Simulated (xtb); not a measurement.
## Run report: SnH$_{2}$BrF, calculation of the molecule and its ions

The run: calculation of the molecule and its ions of SnH$_{2}$BrF. Method and program: GFN1-xTB (xtb 6.7.1 later snapshot).

The geometry was optimised with GFN1-xTB.

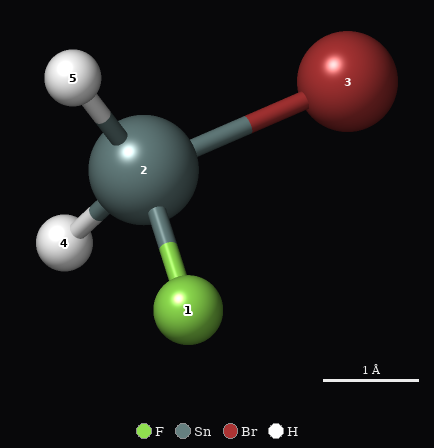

Fig. 1: The input geometry (ball-and-stick view, seen at a tilt; atoms are numbered from 1 in the order of the input). Sticks mark near contacts.

Input file (coord):
```
$coord
      2.268332753695     -2.277686898011      0.955634501223  f
     -0.245853368814      0.184172708106      0.287767494258  sn
     -0.133622534272      0.818931713368     -4.329381448779  br
     -2.797380479545     -1.341081938863      1.225959823351  h
      0.908542526198      2.615683312662      1.860057424469  h
$end
```

Hardware: 1 thread of Arm Neoverse V1, 24 GiB of memory available, shared host.

Launch command:
```bash
xtb coord --gfn 1 --acc 0.001 --chrg 0 --vipea > coord.out 2> xtb.err
```

What the program printed:
```
* xtb version 6.7.1
   ID    Z sym.   atoms
    1    9 f      1
    2   50 sn     2
    3   35 br     3
    4    1 h      4, 5

           -------------------------------------------------
          |                Calculation Setup                |
           -------------------------------------------------

          program call               : xtb coord --gfn 1 --acc 0.001 --chrg 0 --vipea
          coordinate file            : coord
          omp threads                :                     1

           -------------------------------------------------
          |                 G F N 1 - x T B                 |
           -------------------------------------------------

      * Hamiltonian:
        H0-scaling (s, p, d)           1.850000    2.250000    2.000000
        zeta-weighting                 0.000000
      * Dispersion:
        s8                             2.400000
        a1                             0.630000
        a2                             5.000000
        s9                             0.000000
      * Repulsion:
        kExp                           1.500000
        rExp                           1.000000
      * Coulomb:
        alpha                          2.000000
        third order                    atomic
        anisotropic                    false
      * Halogen bond correction:
        rad-scale                      1.300000
        damping                        0.440000

          ...................................................
          :                      SETUP                      :
          :.................................................:
          :  # basis functions                  28          :
          :  # atomic orbitals                  26          :
          :  # shells                           12          :
          :  # electrons                        20          :
          :  # halogen bonds                     0          :
          :  max. iterations                   250          :
          :  Hamiltonian                  GFN1-xTB          :
          :  restarted?                      false          :
          :  GBSA solvation                  false          :
          :  PC potential                    false          :
          :  electronic temp.          300.0000000     K    :
          :  accuracy                    0.0010000          :
          :  -> integral cutoff          0.5500000E+02      :
          :  -> integral neglect         0.1000000E-10      :
          :  -> SCF convergence          0.1000000E-08 Eh   :
          :  -> wf. convergence          0.2000000E-07 e    :
          :  Broyden damping             0.4000000          :
          :  net charge                          0          :
          :  unpaired electrons                  0          :
          ...................................................

 iter      E             dE          RMSdq      gap      omega  full diag
   1    -12.4326708 -0.124327E+02  0.483E+00    3.65       0.0  T
   2    -12.5441073 -0.111436E+00  0.410E+00    4.46       1.0  T
   3    -12.6432624 -0.991551E-01  0.170E+00    5.10       1.0  T
   4    -12.6418117  0.145066E-02  0.806E-01    4.52       1.0  T
   5    -12.6489304 -0.711869E-02  0.150E-01    4.87       1.0  T
   6    -12.6490780 -0.147603E-03  0.453E-02    4.85       1.0  T
   7    -12.6490988 -0.207254E-04  0.937E-04    4.83      47.7  T
   8    -12.6490987  0.231688E-07  0.153E-03    4.83      29.3  T
   9    -12.6490988 -0.242292E-07  0.533E-05    4.83     839.6  T
  10    -12.6490988 -0.235829E-10  0.192E-05    4.83    2329.9  T
  11    -12.6490988 -0.305889E-11  0.269E-06    4.83   16610.2  T
  12    -12.6490988 -0.568434E-13  0.502E-08    4.83  100000.0  T
  13    -12.6490988 -0.710543E-14  0.544E-09    4.83  100000.0  T

   *** convergence criteria satisfied after 13 iterations ***

         #    Occupation            Energy/Eh            Energy/eV
      -------------------------------------------------------------
         1        2.0000           -0.9453579             -25.7245
       ...           ...                  ...                  ...
         4        2.0000           -0.5165086             -14.0549
         5        2.0000           -0.5019066             -13.6576
         6        2.0000           -0.4958302             -13.4922
         7        2.0000           -0.4828638             -13.1394
         8        2.0000           -0.4740266             -12.8989
         9        2.0000           -0.4533568             -12.3365
        10        2.0000           -0.4508805             -12.2691 (HOMO)
        11                         -0.2733311              -7.4377 (LUMO)
        12                         -0.2019763              -5.4961
        13                         -0.1602722              -4.3612
        14                         -0.1481002              -4.0300
        15                         -0.1084836              -2.9520
       ...                                ...                  ...
        26                          1.2872720              35.0285
      -------------------------------------------------------------
                  HL-Gap            0.1775494 Eh            4.8314 eV
             Fermi-level           -0.3621058 Eh           -9.8534 eV

 SCC (total)                   0 d,  0 h,  0 min,  0.004 sec
 SCC setup                      ...        0 min,  0.000 sec (  1.431%)
 Dispersion                     ...        0 min,  0.000 sec (  0.657%)
 classical contributions        ...        0 min,  0.000 sec (  0.107%)
 integral evaluation            ...        0 min,  0.001 sec ( 21.528%)
 iterations                     ...        0 min,  0.002 sec ( 44.153%)
 molecular gradient             ...        0 min,  0.001 sec ( 30.014%)
 printout                       ...        0 min,  0.000 sec (  1.808%)

         :::::::::::::::::::::::::::::::::::::::::::::::::::::
         ::                     SUMMARY                     ::
         :::::::::::::::::::::::::::::::::::::::::::::::::::::
         :: total energy             -12.629720878267 Eh    ::
         :: gradient norm              0.000008188333 Eh/a0 ::
         :: HOMO-LUMO gap              4.831364747468 eV    ::
         ::.................................................::
         :: SCC energy               -12.649098755895 Eh    ::
         :: -> electrostatic           0.029853860600 Eh    ::
         :: repulsion energy           0.020666885997 Eh    ::
         :: dispersion energy         -0.001289008369 Eh    ::
         :: halogen bond corr.         0.000000000000 Eh    ::
         :: add. restraining           0.000000000000 Eh    ::
         :: total charge               0.000000000000 e     ::
         :::::::::::::::::::::::::::::::::::::::::::::::::::::

           -------------------------------------------------
          |        vertical delta SCC IP calculation        |
           -------------------------------------------------

 iter      E             dE          RMSdq      gap      omega  full diag
   1    -11.9361807 -0.119362E+02  0.405E+00    4.83       0.0  T
   2    -11.6826861  0.253495E+00  0.568E+00    3.62       1.0  T
   3    -11.9999865 -0.317300E+00  0.273E+00    5.12       1.0  T
   4    -12.0566083 -0.566218E-01  0.937E-01    5.16       1.0  T
   5    -12.0244280  0.321803E-01  0.171E+00    5.09       1.0  T
   6    -12.0408911 -0.164632E-01  0.122E+00    5.12       1.0  T
   7    -12.0556597 -0.147686E-01  0.388E-01    5.14       1.0  T
   8    -12.0557754 -0.115736E-03  0.339E-01    5.13       1.0  T
   9    -12.0563037 -0.528305E-03  0.267E-01    5.13       1.0  T
  10    -12.0570463 -0.742508E-03  0.722E-02    5.14       1.0  T
  11    -12.0570939 -0.476015E-04  0.298E-02    5.14       1.5  T
  12    -12.0571021 -0.827405E-05  0.118E-02    5.14       3.8  T
  13    -12.0571036 -0.148560E-05  0.217E-03    5.14      20.6  T
  14    -12.0571037 -0.518116E-07  0.269E-04    5.14     166.1  T
  15    -12.0571037 -0.737799E-09  0.807E-05    5.14     554.5  T
  16    -12.0571037 -0.732108E-10  0.435E-06    5.14   10272.1  T
  17    -12.0571037 -0.213163E-12  0.140E-07    5.14  100000.0  T
  18    -12.0571037  0.195399E-13  0.622E-07    5.14   71949.1  T
  19    -12.0571037 -0.213163E-13  0.952E-09    5.14  100000.0  T
     SCC iter.                  ...        0 min,  0.002 sec
     gradient                   ...        0 min,  0.001 sec
------------------------------------------------------------------------
empirical IP shift (eV):    4.8455
delta SCC IP (eV):   11.2635
------------------------------------------------------------------------
           -------------------------------------------------
          |        vertical delta SCC EA calculation        |
           -------------------------------------------------

 iter      E             dE          RMSdq      gap      omega  full diag
   1    -12.7379041 -0.127379E+02  0.375E+00    2.03       0.0  T
   2    -12.7631221 -0.252179E-01  0.251E+00    1.50       1.0  T
   3    -12.7807060 -0.175839E-01  0.165E+00    1.97       1.0  T
   4    -12.7902557 -0.954967E-02  0.297E-01    1.80       1.0  T
   5    -12.7903324 -0.767046E-04  0.151E-01    1.76       1.0  T
   6    -12.7902689  0.634559E-04  0.918E-02    1.75       1.0  T
   7    -12.7903827 -0.113824E-03  0.709E-03    1.76       6.3  T
   8    -12.7903832 -0.511411E-06  0.721E-04    1.76      62.0  T
   9    -12.7903832 -0.612962E-09  0.259E-04    1.76     172.5  T
  10    -12.7903832 -0.590504E-09  0.183E-05    1.76    2446.9  T
  11    -12.7903832 -0.130917E-11  0.166E-06    1.76   26868.2  T
  12    -12.7903832 -0.106581E-13  0.744E-08    1.76  100000.0  T
  13    -12.7903832 -0.301981E-13  0.160E-09    1.76  100000.0  T
     SCC iter.                  ...        0 min,  0.001 sec
     gradient                   ...        0 min,  0.001 sec
------------------------------------------------------------------------
empirical EA shift (eV):    4.8455
delta SCC EA (eV):   -1.0010
------------------------------------------------------------------------
           -------------------------------------------------
          |                Property Printout                |
           -------------------------------------------------

    * Orbital Energies and Occupations

         #    Occupation            Energy/Eh            Energy/eV
      -------------------------------------------------------------
         1        2.0000           -0.6737451             -18.3335
         2        2.0000           -0.5208961             -14.1743
         3        2.0000           -0.4168300             -11.3425
         4        2.0000           -0.2734748              -7.4416
         5        2.0000           -0.2625483              -7.1443
         6        2.0000           -0.2574143              -7.0046
         7        2.0000           -0.2423356              -6.5943
         8        2.0000           -0.2084809              -5.6731
         9        2.0000           -0.1722859              -4.6881
        10        2.0000           -0.1698236              -4.6211
        11        1.0000           -0.0085205              -0.2319 (HOMO)
        12                          0.0562023               1.5293 (LUMO)
        13                          0.0959201               2.6101
        14                          0.1235964               3.3632
        15                          0.1426552               3.8818
        16                          0.1549279               4.2158
        17                          0.1796494               4.8885
        18                          0.1847520               5.0274
        19                          0.1972299               5.3669
        20                          0.2340919               6.3700
        21                          0.3225458               8.7769
        22                          0.3413363               9.2882
       ...                                ...                  ...
        26                          1.5397611              41.8990
      -------------------------------------------------------------
                  HL-Gap            0.0647228 Eh            1.7612 eV
             Fermi-level           -0.0326656 Eh           -0.8889 eV

  Mulliken/CM5 charges         n(s)   n(p)   n(d)
     1     -0.45602 -0.48861   1.836  5.620  0.000
     2      0.03071 -0.05593   1.914  1.664  0.391
     3     -0.31353 -0.30332   1.953  5.221  0.140
     4     -0.13058 -0.07607   1.131  0.000  0.000
     5     -0.13058 -0.07607   1.131  0.000  0.000

Wiberg/Mayer (AO) data.
largest (>0.10) Wiberg bond orders for each atom

 ---------------------------------------------------------------------------
     #   Z sym  total        # sym  WBO       # sym  WBO       # sym  WBO
 ---------------------------------------------------------------------------
     1   9      0.944 --     2      0.797
     2  50      3.160 --     3      0.924     1      0.797     4      0.719
                             5      0.719
     3  35      1.275 --     2      0.924     5      0.143     4      0.143
     4   1      0.986 --     2      0.719     3      0.143
     5   1      0.986 --     2      0.719     3      0.143
 ---------------------------------------------------------------------------

Topologies differ in total number of bonds
Writing topology from bond orders to xtbtopo.mol

 dipole moment from electron density (au)
     X       Y       Z
  -0.9258   0.6126   1.5884  total (Debye):    4.926

           -------------------------------------------------
          | TOTAL ENERGY              -12.771005358461 Eh   |
          | GRADIENT NORM               0.135469592939 Eh/α |
          | HOMO-LUMO GAP               1.761197462778 eV   |
           -------------------------------------------------

------------------------------------------------------------------------
------------------------------------------------------------------------
 total:
 *  cpu-time:     0 d,  0 h,  0 min,  0.017 sec
 * ratio c/w:     1.000 speedup
 SCF:
 *  cpu-time:     0 d,  0 h,  0 min,  0.012 sec
 * ratio c/w:     1.000 speedup
```

Standard error:
```
normal termination of xtb
```

Key numbers:

| quantity | value |
| --- | --- |
| outcome | converged |
| electrons treated | 20 |
| total energy | −12.629721 hartree |
| dispersion energy | −0.001289 hartree |
| basis functions | 28 |
| peak memory | 0.073 GiB |
